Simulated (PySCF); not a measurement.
Consider C$_{4}$H$_{9}$P.

Input file:

```
{"job": {"kind": "nmr", "xc": "PBE0", "basis": "pcSseg-1", "pop": false}, "charge": 0, "multiplicity": 1}
C     -1.198677    -1.100728    -0.336721
C     -0.817768     0.169500     0.427875
C      0.504134     0.699093    -0.044827
C      0.450415     1.675332    -1.175739
P      1.993422     0.220145     0.572398
H     -2.160647    -1.474472     0.006188
H     -0.447663    -1.872756    -0.180201
H     -1.265073    -0.900467    -1.403554
H     -1.591228     0.926615     0.276005
H     -0.773893    -0.064101     1.494648
H     -0.091409     2.574266    -0.875718
H     -0.079378     1.243583    -2.026267
H      1.449853     1.962165    -1.496957
H      1.485921    -0.653672     1.546116
```

Run with:

```sh
OMP_NUM_THREADS=1 python probes_run.py task.json out
```

Geometry: GFN2-xTB, dihedral held.

Computed with PySCF 2.14.0, PBE0/pcSseg-1, SCF density, gas phase, non-relativistic.

Question: What can the converged electron density and electron localisation function tell about the bonding?

Answer: C–C (1.49 Å): ρ at the midpoint is about 1.7 e/Å³; the ELF peaks at about 0.95 between the atoms: a shared electron pair.
C–P (1.68 Å): ρ at the midpoint is about 1.4 e/Å³; the ELF peaks at about 0.90 between the atoms, as expected for localised, covalent bonding.
C–H (1.09 Å): ρ at the midpoint is about 2 e/Å³; the ELF climbs to about 1 towards the hydrogen, as it does in any bond to H; a covalent bond by its length.
P–H (1.40 Å): ρ at the midpoint is about 1.1 e/Å³; the ELF climbs to about 1 towards the hydrogen.

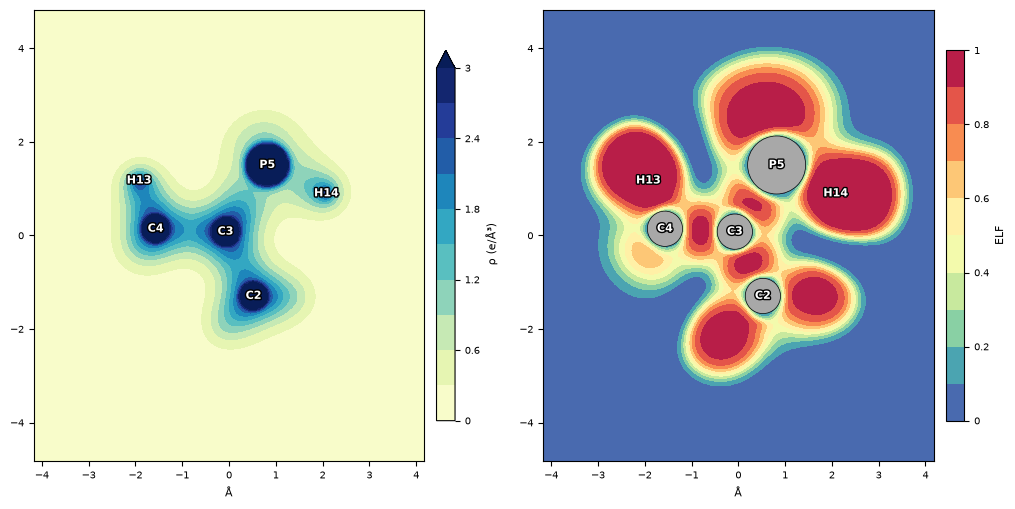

Computed electron density and electron localisation function on the plane of atoms C3, P5 and H14, in this order. Grey discs cover the atomic cores in the ELF map. 

Timing: the PBE0/pcSseg-1 NMR shielding run behind this (14 atoms in its input) took 18 s of wall time on one thread of Intel Xeon Platinum 8375C, with a peak memory of 0.67 GiB. The host was shared, so the time is rough.
